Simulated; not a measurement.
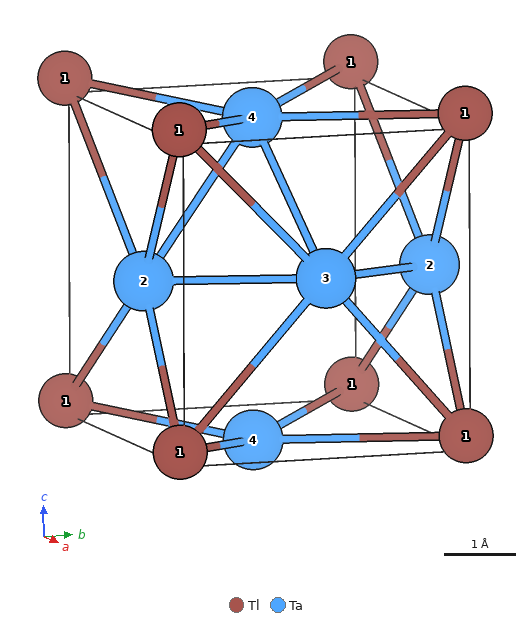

Figure 1. The input geometry (ball-and-stick view of the cell of the calculation, set on other vectors, seen slightly off an axis; atoms are numbered from 1 in the order of the input).

# Run report: Ta3Tl, molecular dynamics

System: Ta3Tl (P1, 4 atoms in the cell).
Method: DFT, PBE, plane waves, PAW.

The structure is a cell in which some sites were substituted by a generator.

**Input**
```yaml
crystal:
  lattice:
    - [4.461532, -0.123828, 0.052705]
    - [-0.123828, 4.381249, 0.01794]
    - [0.052705, 0.01794, 4.634017]
  atoms:
    - { symbol: TLx, position: [0.986897, 0.997741, 0.954307] }
    - { symbol: Ta, position: [0.033795, 0.564226, 0.495518] }
    - { symbol: Ta, position: [0.530166, 0.917733, 0.455539] }
    - { symbol: Ta, position: [0.454429, 0.466363, 0.02488] }
kpoints:
  mp_grid: { grid: [3, 3, 3] }
magnetization:
  spin_polarized: false
scf:
  occupations: { method: fermi_dirac, width: 0.05 }
  max_iter: 80
hamiltonian:
  pseudopotentials: { kind: paw }
  xc: pbe
basis:
  ecutwfc: 420
md:
  timestep: 1.0
  n_steps: 8
  ensemble: nvt_langevin
  temperature: 100.0
  initial_velocities: maxwell_boltzmann
  seed: 145674
```

Machine: 2 threads of Arm Neoverse V2, 24 GiB of memory available, shared host.

Launched with:
```bash
dft run input.yaml --threads 2 --pin off --max-ram 2560MiB --backend cpu --events-out ev --progress --plain --runs-dir out
```

**What the program printed**
```
Error: YAML parse error: error: line 7 column 17: `TLx` is not an element symbol (H … Og, case-exact)
 --> <input>:7:17
  |
5 |     - [0.052705, 0.01794, 4.634017]
6 |   atoms:
7 |     - { symbol: TLx, position: [0.986897, 0.997741, 0.954307] }
  |                 ^ `TLx` is not an element symbol (H … Og, case-exact)
8 |     - { symbol: Ta, position: [0.033795, 0.564226, 0.495518] }
9 |     - { symbol: Ta, position: [0.530166, 0.917733, 0.455539] }
  |
```

**What the run reported**

- outcome: refused by the program
- space group of the start (tolerance 0.01 Å): P1 (1)

**Diagnosis**

A setting was made wrong on purpose: an unknown element (`crystal.atoms[0].symbol`). The program refused the input: “YAML parse error: error: line 7 column 17: `TLx` is not an element symbol (H … Og, case-exact) --> <input>:7:17 | 5 | - [0.052705, 0.01794, 4.634017] 6 | atoms: 7 | - { symbol: TLx, position: [0.986897, 0.997741, 0.954307] } | ^ `TLx` is not an element symbol (H … Og, case-exact) 8 | - { symbol: Ta, position: …”

The run behind this (4 atoms in its input) lasted 0.01 s of wall time on 2 threads of Arm Neoverse V2. The machine was shared with other jobs. The program was a development build.
